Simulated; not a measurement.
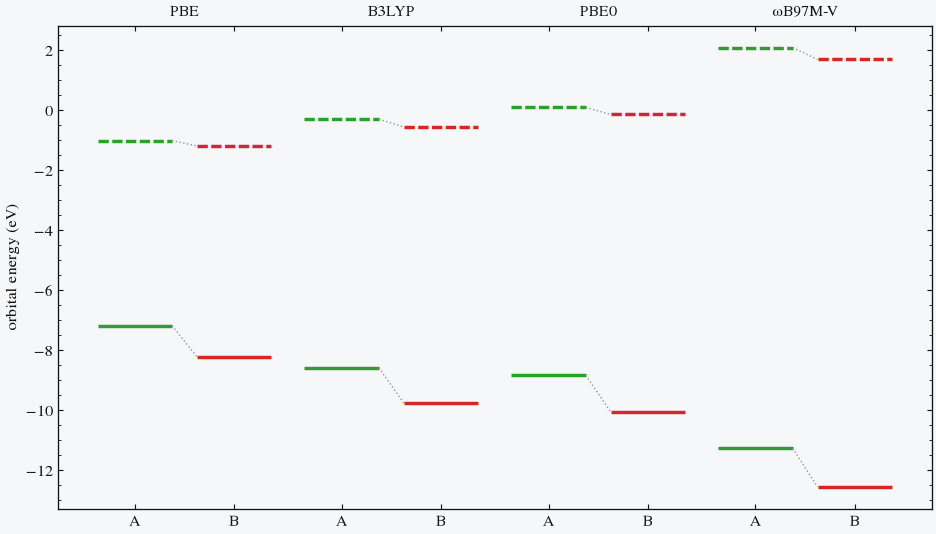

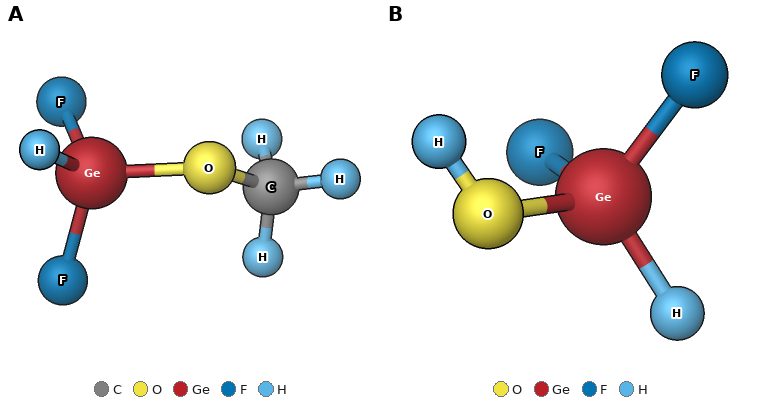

One change: A, CH₄F₂GeO (SMILES C[O][GeH]([F])[F]), becomes B, GeH₂OF₂ (SMILES [OH][GeH]([F])[F]). CH₃ on O is replaced by H. HOMO (solid) and LUMO (dashed) computed in def2-TZVPP at PBE0-D4/def2-TZVP geometries, both minima by their frequencies, gas phase. Empty levels above zero depend strongly on the basis.

Q: What does the change do to HOMO and LUMO?

A: PBE: the HOMO falls by 1.03 eV, the LUMO falls by 0.18 eV, and the separation goes from 6.17 to 7.02 eV. B3LYP: the HOMO falls by 1.17 eV, the LUMO falls by 0.26 eV, and the separation goes from 8.28 to 9.20 eV. PBE0: the HOMO falls by 1.22 eV, the LUMO falls by 0.23 eV, and the separation goes from 8.93 to 9.91 eV. ωB97M-V: the HOMO falls by 1.29 eV, the LUMO falls by 0.40 eV, and the separation goes from 13.35 to 14.25 eV.

Q: Do the functionals agree on the effect?

A: They agree on the direction for both levels; the HOMO shift lies between −1.29 and −1.03 eV and the LUMO shift between −0.40 and −0.18 eV, while the separations themselves differ by up to 7.2 eV between functionals.

Caveats: one conformer of each flexible molecule.
